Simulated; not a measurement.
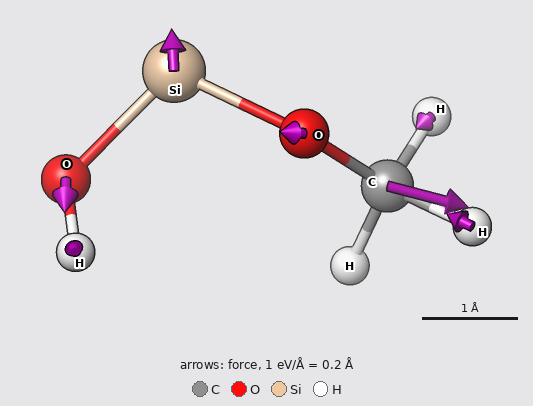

Starting geometry of CH₄O₂Si with the computed forces as purple arrows. The picture is a ball-and-stick view, seen face on.

The run was meant to prepare an end point of a later path (hydrogen shift) calculation, from a guessed geometry; whether the relaxed structure still is that end point isn't judged here.

The calculation used RHF/6-31G*.

Input file:
```yaml
crystal:
  periodic: [false, false, false]
  atoms:
    - { symbol: C, position_ang: [-0.433, 1.0007, -0.1912] }
    - { symbol: O, position_ang: [0.7867, 0.4248, -0.0754] }
    - { symbol: Si, position_ang: [0.9599, -0.7408, 1.0735] }
    - { symbol: O, position_ang: [0.5645, -2.1742, 0.4416] }
    - { symbol: H, position_ang: [-0.4191, 1.7765, -1.0266] }
    - { symbol: H, position_ang: [-0.7621, 1.5876, 0.7153] }
    - { symbol: H, position_ang: [-1.2256, 0.3167, -0.468] }
    - { symbol: H, position_ang: [0.6207, -2.2484, -0.525] }
basis:
  gaussian: { orbitals: "6-31G*" }
hamiltonian:
  xc: hf
relax:
  f_tol: 0.02
  max_steps: 50
output:
  orbitals: {}
```

Run as
```bash
dft run input.yaml --threads 1 --pin off --max-ram 2048MiB --backend cpu --events-out ev --progress --plain --runs-dir out
```

Question: What follows when this structure is relaxed?

Answer: It isn't relaxed: the largest force vector, on C1, is 4.51 eV/Å. The final displacements have little in common with the starting forces (cosine between the two patterns 0.06). The atom that moves furthest after the best rigid fit is O2 (0.96 Å). Largest moves by element: O 0.96 Å, H 0.82 Å, Si 0.23 Å, C 0.21 Å. Near-neighbour distances that change, for instance: C1–H5 1.140 → 1.083 Å, C1–O2 1.354 → 1.403 Å, C1–H6 1.129 → 1.086 Å, Si3–O4 1.616 → 1.640 Å. Bond angles that change, for instance: O2–Si3–O4 109.2° → 99.0°, C1–O2–Si3 117.1° → 126.6°, O2–C1–H7 114.4° → 109.4°. Among other motions, groups turn about O2–Si3 by about 90°, C1–O2 by about 60°, Si3–O4 by about 25°. The energy falls by 15.7 kcal/mol in 10 accepted moves (11 points after the start). Largest force component: 3.7 eV/Å at the start, 0.01 eV/Å at the end. The line search rejected the trial step at point 10 of the run, counted from 0. Cost: 12 s on 1 thread of Intel(R) Xeon(R) Platinum 8488C (Sapphire Rapids), on a shared host, peak memory 0.14 GiB.
